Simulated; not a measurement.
# Simulated STM of Pt(110) with every second atom of each close-packed row removed, part 2 of 3

What would an STM show on Pt(110) with every second atom of each close-packed row removed at several biases?

Plane-wave DFT, r2SCAN, built-in PAW (the session's first sound run).

So far, work function, upper face (eV): step 2 (relaxation) 5.06.

## Step 3: Images and spectra

This step: plane-wave DFT, r2SCAN, built-in PAW; Tersoff-Hamann images.

In the Tersoff-Hamann model the current follows the density of the states between the Fermi level and the bias, at the tip's place. That density is a faint tail, so the mesh is dense, empty bands are added and converged tightly, and narrow windows give the spectrum.

Contents of input.yaml:

```yaml
crystal:
  lattice:
    - [3.92, 0.0, 0.0]
    - [0.0, 5.5437171645, 0.0]
    - [0.0, 0.0, 22.5437171645]
  atoms:
    - { symbol: Pt, position: [0.0, 0.0, 0.3770451846] }
    - { symbol: Pt, position: [0.0, 0.5, 0.3770451846] }
    - { symbol: Pt, position: [0.5, 0.25, 0.4385225923] }
    - { symbol: Pt, position: [0.5, 0.75, 0.4385225923] }
    - { symbol: Pt, position: [0.0, 0.0, 0.496635019] }
    - { symbol: Pt, position: [0.0, 0.5, 0.5069750656] }
    - { symbol: Pt, position: [0.5, 0.2560207069, 0.5648691251] }
    - { symbol: Pt, position: [0.5, 0.7439792931, 0.5648691251] }
    - { symbol: Pt, position: [0.0, 0.0, 0.6127372604] }
kpoints:
  mp_grid: { grid: [16, 12, 1] }
hamiltonian:
  xc: r2scan
scf:
  occupations: { method: fermi_dirac, width: 0.05 }
  convergence: { dr2_threshold: 1.0e-09 }
  n_extra_bands: 20
efield:
  axis: 3
  dipole_correction: true
  ramp_position: 0.97
  ramp_width: 0.06
output:
  band_densities:
    - { e_range: [-0.1, 0] }
    - { e_range: [-0.5, 0] }
    - { e_range: [-1.0, 0] }
    - { e_range: [0, 0.1] }
    - { e_range: [0, 0.5] }
    - { e_range: [0, 1.0] }
    - { e_range: [-2.0, -1.8] }
    - { e_range: [-1.8, -1.6] }
    - { e_range: [-1.6, -1.4] }
    - { e_range: [-1.4, -1.2] }
    - { e_range: [-1.2, -1.0] }
    - { e_range: [-1.0, -0.8] }
    - { e_range: [-0.8, -0.6] }
    - { e_range: [-0.6, -0.4] }
    - { e_range: [-0.4, -0.2] }
    - { e_range: [-0.2, 0.0] }
    - { e_range: [0.0, 0.2] }
    - { e_range: [0.2, 0.4] }
    - { e_range: [0.4, 0.6] }
    - { e_range: [0.6, 0.8] }
    - { e_range: [0.8, 1.0] }
    - { e_range: [1.0, 1.2] }
    - { e_range: [1.2, 1.4] }
    - { e_range: [1.4, 1.6] }
    - { e_range: [1.6, 1.8] }
    - { e_range: [1.8, 2.0] }
  band_residual_tolerance: 0.0001
  dos: { projected: true, e_range: [-5, 4] }
  write_potential: true
  write_density: true
  volumetric_format: npy
```

Started as:

```bash
> dft run input.yaml --threads 4 --pin off --max-ram 6144MiB --backend cpu --events-out ev --progress --plain --runs-dir out
```

Numbers of over 12 decimals in the logs are rounded to 6 here.

The log of the run:

```text
[...]
Crystal: 9 atoms, lattice volume = 489.906 Å³
Basis set: ecut = 500 eV, 12461 PW (Γ), exchange–correlation on 120×180×720 points (64 copies of the dense FFT grid, shifted against one another)
Bands: 101, of which v1, the nominal top of the filled ones, is band 81 counted from 1 (80 counted from 0)
Symmetry: 4 space group operations
[...]
k-points: 63 of 192
[...]
SCF iter   1: F=—  HF=-112825.191321 eV  |F-HF|=—  |Δ(HF+E_count)|=         —  Δρ=1.14e-2  dr2=1.25e0  dr2_τ=1.50e-1  ethr=1.77e-3  p=-0.004 e·Å  D=-1.63e-3 V/Å  ΔV_dip=0.04 eV  dr2_dipole=2.32e-1  V_vac-E_F(+/−)=5.54/5.51 eV  ⟨swp⟩=8.0  Hψ=27414  notcnv=0  defer=279
[...]
SCF iter  18: F=-112825.203094 eV  HF=-112825.203094 eV  |F-HF|=3.06e-10  |Δ(HF+E_count)|=   1.31e-9  Δρ=1.62e-7  dr2=3.42e-10  dr2_τ=1.87e-11  ethr=1.00e-12  p=0.025 e·Å  D=9.19e-3 V/Å  ΔV_dip=-0.21 eV  dr2_dipole=1.02e-11  V_vac-E_F(+/−)=5.05/5.25 eV  ⟨swp⟩=8.4  Hψ=20187  notcnv=0
SCF 1 converged in 18 iterations: F = -112825.203094 eV  dr2 = 3.42e-10
[...]
SCF converged after 18 iterations
[...]
Free energy (F): -112825.203094 eV
[...]
Internal energy: -112825.086307 eV  (E = F + TS)
E sigma→0 (E₀):  -112825.144701 eV
Entropy (-TS):   -0.116787 eV (-12.976 meV/atom)
Fermi energy:    2.596160 eV
Dipole field:    D = 0.009191 V/Å  (p = 0.024882 e·Å, saw-weighted, corrected)
Work function:   Φ+ = 5.0467 eV   Φ− = 5.2539 eV
[...]
--- Band table (eV; the first three rows and the last of 63) ---
  k-point 0: bands = [... 77 lower, 2.4356, 2.4912, 2.5155, 2.7539, 2.9073, 2.9719, 3.6564, 4.4435, ... 16 higher]
  k-point 1: bands = [... 77 lower, 2.4272, 2.4928, 2.5047, 2.7690, 2.9083, 2.9322, 3.6099, 4.0339, ... 16 higher]
  k-point 2: bands = [... 77 lower, 2.2656, 2.4337, 2.5673, 2.8060, 2.8340, 2.8911, 3.3970, 3.4469, ... 16 higher]
  k-point 62: bands = [... 77 lower, 1.7641, 1.8984, 2.0362, 2.4960, 2.8922, 2.9025, 3.0857, 3.2242, ... 16 higher]
--- Band densities, each state counted as filled ---
  window                                       electrons  max residual (eV)  cut levels
  e_range: [-0.1, 0]                            1.322917             2.3e-6           0
  e_range: [-0.5, 0]                            7.604167             2.8e-6           0
  e_range: [-1, 0]                             16.552083             2.8e-6           0
  e_range: [0, 0.1]                             1.312500             3.3e-6           0
  e_range: [0, 0.5]                             5.250000             7.7e-6           0
  e_range: [0, 1]                               7.625000             4.2e-5           0
  e_range: [-2, -1.8]                           2.760417             9.9e-7           0
  e_range: [-1.8, -1.6]                         2.895833             2.4e-6           0
  e_range: [-1.6, -1.4]                         3.291667             2.6e-6           0
  e_range: [-1.4, -1.2]                         3.062500             2.4e-6           0
  e_range: [-1.2, -1]                           2.770833             2.6e-6           0
  e_range: [-1, -0.8]                           3.062500             2.7e-6           0
  e_range: [-0.8, -0.6]                         3.916667             2.4e-6           0
  e_range: [-0.6, -0.4]                         3.770833             2.8e-6           0
  e_range: [-0.4, -0.2]                         3.083333             2.3e-6           0
  e_range: [-0.2, 0]                            2.718750             2.4e-6           0
  e_range: [0, 0.2]                             3.114583             3.8e-6           0
  e_range: [0.2, 0.4]                           1.729167             7.7e-6           0
  e_range: [0.4, 0.6]                           1.052083             4.2e-5           0
  e_range: [0.6, 0.8]                           0.958333             4.2e-5           0
  e_range: [0.8, 1]                             0.770833             3.9e-5           0
  e_range: [1, 1.2]                             0.479167             1.8e-5           0
  e_range: [1.2, 1.4]                           0.489583             6.9e-6           0
  e_range: [1.4, 1.6]                           0.666667             4.7e-6           0
  e_range: [1.6, 1.8]                           0.520833             5.0e-6           0
  e_range: [1.8, 2]                             0.364583             6.7e-6           0
```

Wall time 3.3 min (4 threads of AMD EPYC 9R14 (Zen 4), shared host); peak memory 4.9 GiB; 13 min of CPU time.

In the SCF lines HF is the Harris–Foulkes energy and dr2 the Hartree energy of the density residual, in eV; the loop may stop once dr2 is under the threshold and the program's other checks hold. Hψ counts applications of the Hamiltonian.

This step gave:

| Property | Result |
| --- | --- |
| energy at zero smearing | -112825.1447 eV |
| work function, upper face | 5.047 eV |
| work function, lower face | 5.254 eV |
| dipole along the normal | 0.02488 e·Å |
| decay constant at -0.1 V | 1.390 Å⁻¹ |
| decay constant at -0.5 V | 1.384 Å⁻¹ |
| decay constant at -1 V | 1.363 Å⁻¹ |
| decay constant at +0.1 V | 1.355 Å⁻¹ |
| decay constant at +0.5 V | 1.184 Å⁻¹ |
| decay constant at +1 V | 1.167 Å⁻¹ |
| step between the vacuum levels | -0.2072 eV |

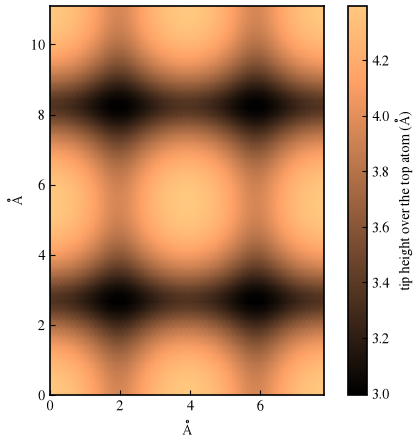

Tip height over the top atom over a1 and a2. Constant current at the density 1.092e-06 e/Å^3, sample bias +0.1 V. The cell is repeated, with its origin at the lower left corner.

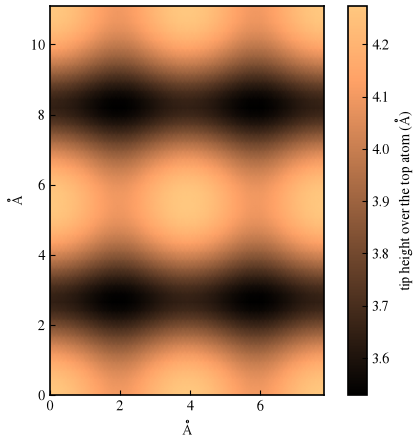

Tip height over the top atom over a1 and a2. Constant current at the density 1.235e-05 e/Å^3, sample bias +0.5 V. The cell is repeated, with its origin at the lower left corner.

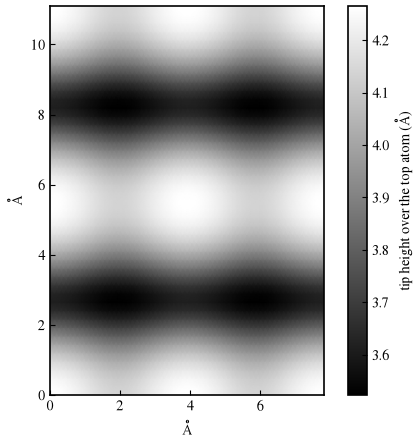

Tip height over the top atom over a1 and a2. Constant current at the density 2.620e-05 e/Å^3, sample bias +1 V. The cell is repeated, with its origin at the lower left corner.

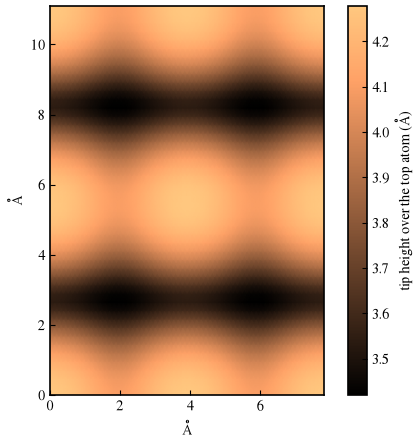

Tip height over the top atom over a1 and a2. Constant current at the density 2.050e-06 e/Å^3, sample bias -0.5 V. The cell is repeated, with its origin at the lower left corner.

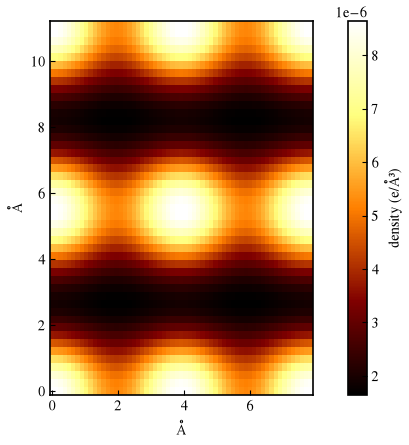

Density over a1 and a2. Constant height 4 Å over the top atom, sample bias -1 V. The cell is repeated, with its origin at the lower left corner.

The local density of states 4 A over the top atom by energy, zero at the Fermi level; values in e/(Å³ eV):

| energy (eV) | mean over the cell | over Pt (atom 9) |
| --- | --- | --- |
| -1.90 | 1.0e-6 | 1.8e-6 |
| -1.70 | 2.1e-6 | 3.9e-6 |
| -1.50 | 3.2e-6 | 5.4e-6 |
| -1.30 | 5.1e-6 | 9.7e-6 |
| -1.10 | 7.4e-6 | 1.4e-5 |
| -0.90 | 4.8e-6 | 8.1e-6 |
| -0.70 | 4.6e-6 | 9.4e-6 |
| -0.50 | 3.2e-6 | 5.6e-6 |
| -0.30 | 3.6e-6 | 6.0e-6 |
| -0.10 | 5.0e-6 | 1.4e-5 |
| -0.05 | 6.8e-6 | 2.1e-5 |
| 0.05 | 1.1e-5 | 3.5e-5 |
| 0.10 | 1.4e-5 | 3.7e-5 |
| 0.30 | 3.9e-5 | 7.3e-5 |
| 0.50 | 3.0e-5 | 5.8e-5 |
| 0.70 | 2.9e-5 | 5.2e-5 |
| 0.90 | 2.0e-5 | 3.9e-5 |
| 1.10 | 1.6e-5 | 2.7e-5 |
| 1.30 | 1.3e-5 | 2.1e-5 |
| 1.50 | 1.4e-5 | 2.4e-5 |
| 1.70 | 1.4e-5 | 2.4e-5 |
| 1.90 | 1.4e-5 | 2.6e-5 |

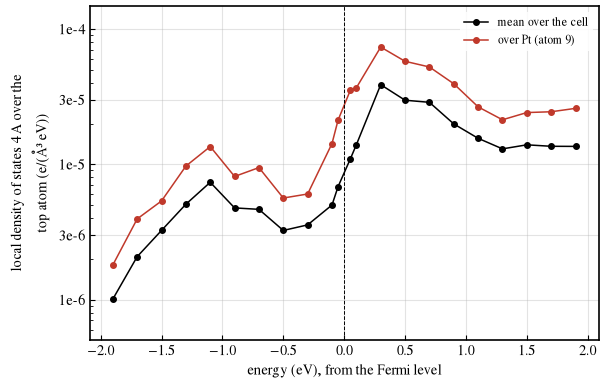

Local density of states 4 A over the top atom, plotted against energy.

States from 0 to 1 eV. The planar mean of the window's density by height over the top atom:

| height over the top atom (Å) | planar mean of the window's density (e/Å³) |
| --- | --- |
| 1.50 | 0.00717 |
| 1.75 | 0.00433 |
| 2.00 | 0.00254 |
| 2.25 | 0.00147 |
| 2.50 | 8.4e-4 |
| 2.75 | 4.8e-4 |
| 3.00 | 2.7e-4 |
| 3.25 | 1.5e-4 |
| 3.50 | 8.4e-5 |
| 3.75 | 4.7e-5 |
| 4.00 | 2.6e-5 |
| 4.25 | 1.5e-5 |
| 4.50 | 8.1e-6 |
| 4.75 | 4.5e-6 |
| 5.00 | 2.5e-6 |
| 5.25 | 1.4e-6 |
| 5.50 | 7.9e-7 |
| 5.75 | 4.4e-7 |
| 6.00 | 2.5e-7 |
| 6.25 | 1.4e-7 |
| 6.50 | 7.9e-8 |
| 6.75 | 4.5e-8 |
| 7.00 | 2.6e-8 |

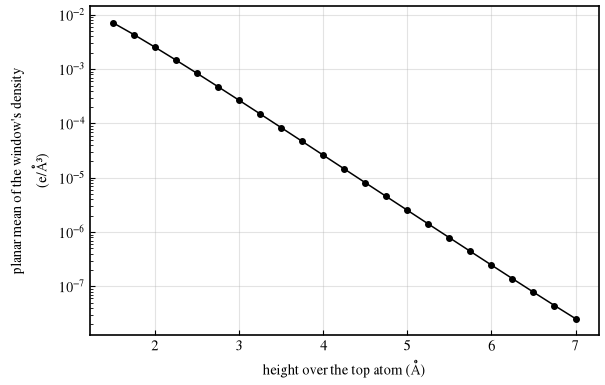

Planar mean of the window's density, plotted against height over the top atom.

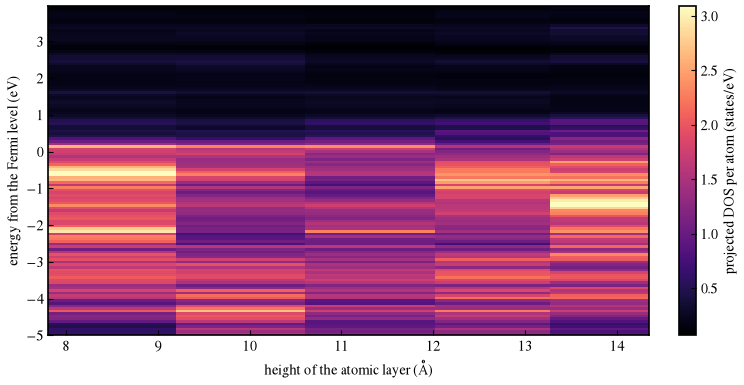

Projected DOS per atom over height of the atomic layer and energy from the Fermi level. Layers: Pt2 Pt2 Pt2 Pt2 Pt from below.

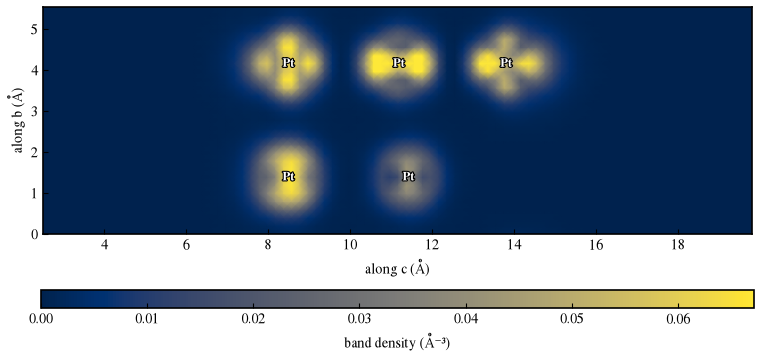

Band density in the cb plane at fractional x = 0.000, with atoms of Pt within 0.2 Å of it. The map starts off the cell's origin, so that atoms lie inside it. The far vacuum is left out of the map.

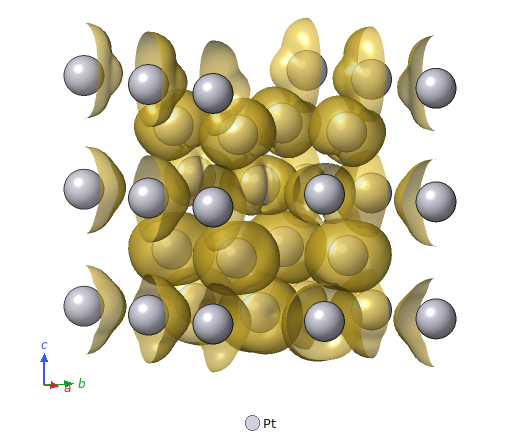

Surface of band density = 0.014 Å⁻³, which holds about 70 % of the integral of its size. 2×1×1 cells are drawn.

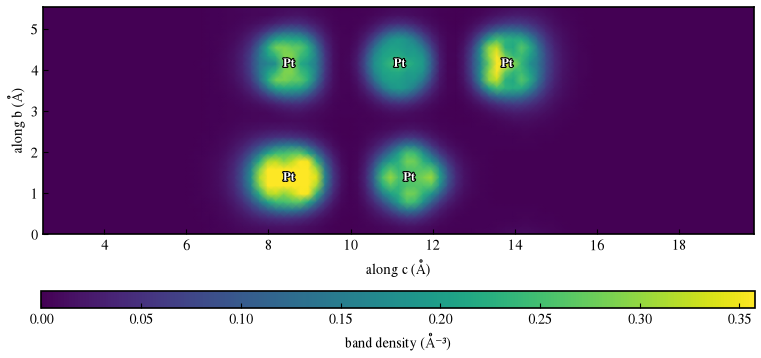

Band density in the cb plane at fractional x = 0.000, with atoms of Pt within 0.2 Å of it. The map starts off the cell's origin, so that atoms lie inside it. The far vacuum is left out of the map.

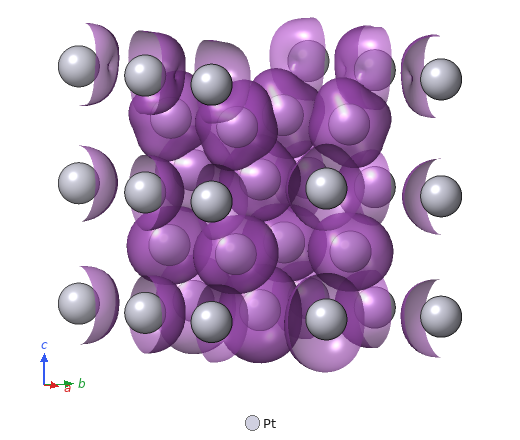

Surface of band density = 0.076 Å⁻³, which holds about 70 % of the integral of its size. 2×1×1 cells are drawn.

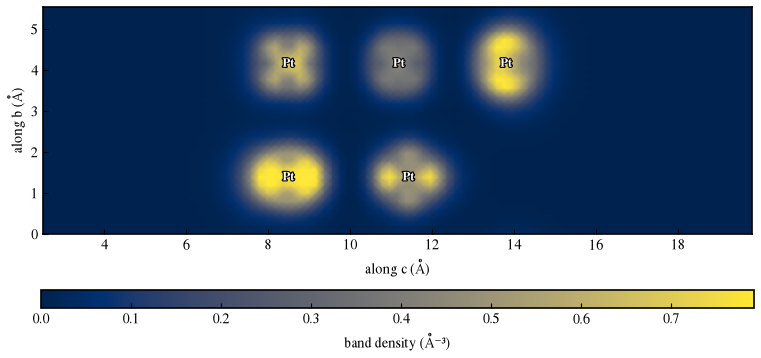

Band density in the cb plane at fractional x = 0.000, with atoms of Pt within 0.2 Å of it. The map starts off the cell's origin, so that atoms lie inside it. The far vacuum is left out of the map.

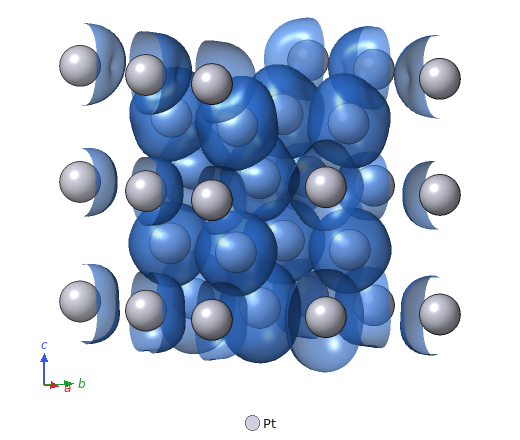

Surface of band density = 0.15 Å⁻³, which holds about 70 % of the integral of its size. 2×1×1 cells are drawn.

By hand: a state at energy E under a flat barrier decays with κ = 0.512 √(barrier in eV) Å⁻¹. For the window at +0.1 V the mean barrier is 5.05 − (+0.05) = 5.00 eV, so κ = 1.15 Å⁻¹ for states at the zone centre; the fit gives 1.36 Å⁻¹. It is larger, as for states with momentum along the surface, which decay faster.

Over the biases and setpoints the corrugation runs from 0.64 to 1.4 Å.

## Step 4: A changed input

A run with a changed input: it repeats the earlier run that gave the images with kpoints.mp_grid.grid from [16, 12, 1] to [4, 3, 1]; its output block differs too.

input.yaml, the sections that differ from step 3:

```yaml
kpoints:
  mp_grid: { grid: [4, 3, 1] }
output:
  band_densities: [{ e_range: [-0.5, 0] }, { e_range: [0, 0.5] }]
  write_potential: true
  write_density: true
  volumetric_format: npy
# crystal, hamiltonian, scf, efield: as in step 3
```

The log of the run:

```text
[...]
Crystal: 9 atoms, lattice volume = 489.906 Å³
Basis set: ecut = 500 eV, 12461 PW (Γ), exchange–correlation on 120×180×720 points (64 copies of the dense FFT grid, shifted against one another)
Bands: 101, of which v1, the nominal top of the filled ones, is band 81 counted from 1 (80 counted from 0)
Symmetry: 4 space group operations
[...]
k-points: 6 of 12
[...]
SCF iter   1: F=—  HF=-112825.286071 eV  |F-HF|=—  |Δ(HF+E_count)|=         —  Δρ=1.13e-2  dr2=1.01e0  dr2_τ=1.47e-1  ethr=1.77e-3  p=-0.004 e·Å  D=-1.63e-3 V/Å  ΔV_dip=0.04 eV  dr2_dipole=1.51e-1  V_vac-E_F(+/−)=5.55/5.51 eV  ⟨swp⟩=8.2  Hψ=2579  notcnv=0  defer=23
[...]
SCF iter  19: F=-112825.304769 eV  HF=-112825.304769 eV  |F-HF|=2.91e-11  |Δ(HF+E_count)|=  5.38e-10  Δρ=1.23e-7  dr2=2.65e-10  dr2_τ=1.06e-11  ethr=1.00e-12  p=0.023 e·Å  D=8.39e-3 V/Å  ΔV_dip=-0.19 eV  dr2_dipole=1.25e-11  V_vac-E_F(+/−)=5.06/5.25 eV  ⟨swp⟩=4.7  Hψ=1469  notcnv=0
SCF 1 converged in 19 iterations: F = -112825.304769 eV  dr2 = 2.65e-10
[...]
SCF converged after 19 iterations
[...]
Free energy (F): -112825.304769 eV
[...]
Internal energy: -112825.177816 eV  (E = F + TS)
E sigma→0 (E₀):  -112825.241292 eV
Entropy (-TS):   -0.126953 eV (-14.106 meV/atom)
Fermi energy:    2.587761 eV
Dipole field:    D = 0.008394 V/Å  (p = 0.022726 e·Å, saw-weighted, corrected)
Work function:   Φ+ = 5.0586 eV   Φ− = 5.2478 eV
[...]
--- Band table (eV; the first three rows and the last of 6) ---
  k-point 0: bands = [... 77 lower, 2.4402, 2.4959, 2.5113, 2.7506, 2.8998, 2.9667, 3.6695, 4.4490, ... 16 higher]
  k-point 1: bands = [... 77 lower, 2.0270, 2.2479, 2.3617, 2.4213, 2.5031, 2.6832, 2.9100, 3.1750, ... 16 higher]
  k-point 2: bands = [... 77 lower, 2.2710, 2.2924, 2.6352, 2.7352, 2.7615, 3.0195, 3.1748, 3.8000, ... 16 higher]
  k-point 5: bands = [... 77 lower, 1.9614, 1.9914, 2.0929, 2.4750, 2.5850, 2.5906, 3.5071, 3.5078, ... 16 higher]
--- Band densities, each state counted as filled ---
  window                                       electrons  max residual (eV)  cut levels
  e_range: [-0.5, 0]                            6.833333             1.7e-6           0
  e_range: [0, 0.5]                             5.166667             7.6e-6           0
```

It took 21 s on 4 threads; peak memory 2.2 GiB.

```csv
quantity,this run,earlier run,difference
"work function, upper face (eV)",5.059,5.047,0.012
"work function, lower face (eV)",5.248,5.254,-0.0061
dipole along the normal (e·Å),0.02273,0.02488,-0.0022
decay constant at -0.5 V (Å⁻¹),1.381,1.384,-0.0032
decay constant at +0.5 V (Å⁻¹),1.183,1.184,-0.0012
```

What moves beyond 0.01 in its unit (for the dipole 0.5 % and 5e-5 e·Å): dipole along the normal (-0.00216 e·Å) and work function, upper face (+0.0118 eV).

The change shows in the results, which are not taken further.

(Continued in part 3 of 3.)

[Logs are printed without paths, hosts, clocks, repeated set-up lines and the standing remarks that a program may print on its own settings, such as how far it seeks lower states.]

[Hosts, paths, dates, database ids (printed as entryN), source tags and the programs' standing remarks are cut or masked in the printed files.]
